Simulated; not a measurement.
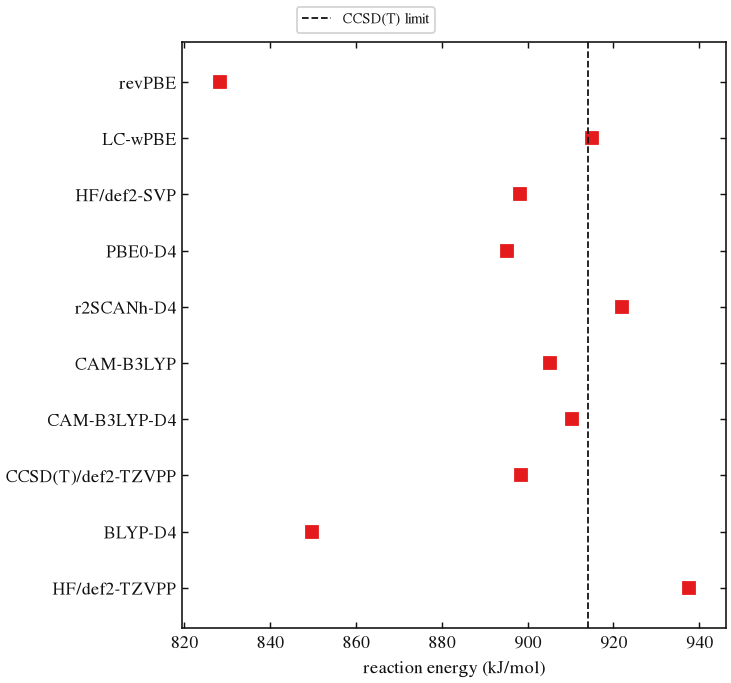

Electronic reaction energy of C₂H₇FOSi (CC[SiH](O)F) → HOF (OF) + C₂H₆Si (CC[SiH]) [singlet] (SMILES in brackets) at several levels (functionals in def2-TZVPP unless a basis is named), isolated molecules at PBE0-D4 triple-zeta geometries, minima by their frequencies, no zero-point or thermal terms. The line is frozen-core CCSD(T) at the basis limit (MP2 extrapolated from triple and quadruple zeta, plus CCSD(T) less MP2 in a smaller set). No dispersion term is added to revPBE, LC-wPBE and CAM-B3LYP. The distance of HF/def2-SVP and CCSD(T)/def2-TZVPP to the limit includes basis error. The limit lies 15.5 kJ/mol from CCSD(T)/def2-TZVPP, so the line itself is uncertain by a part of that.

> What do zero-point energy and temperature add?

Zero-point change −17.4 kJ/mol; at 298.15 K and 1 bar the CCSD(T) limit plus thermal terms gives an enthalpy of reaction of 900.9 and a free energy of 850.3 kJ/mol (harmonic PBE0-D4 modes, ideal gas).

> Give the values.

```tsv
level	kJ/mol	less CCSD(T) limit
revPBE	828.3	−85.8
LC-wPBE	915.1	1.0
HF/def2-SVP	898.3	−15.8
PBE0-D4	895.1	−19.0
r2SCANh-D4	922.0	7.9
CAM-B3LYP	905.3	−8.8
CAM-B3LYP-D4	910.4	−3.7
CCSD(T)/def2-TZVPP	898.6	−15.5
BLYP-D4	849.8	−64.3
HF/def2-TZVPP	937.5	23.4
CCSD(T) limit	914.1	0.0
```

Known limits of this run: one conformer of each flexible molecule.
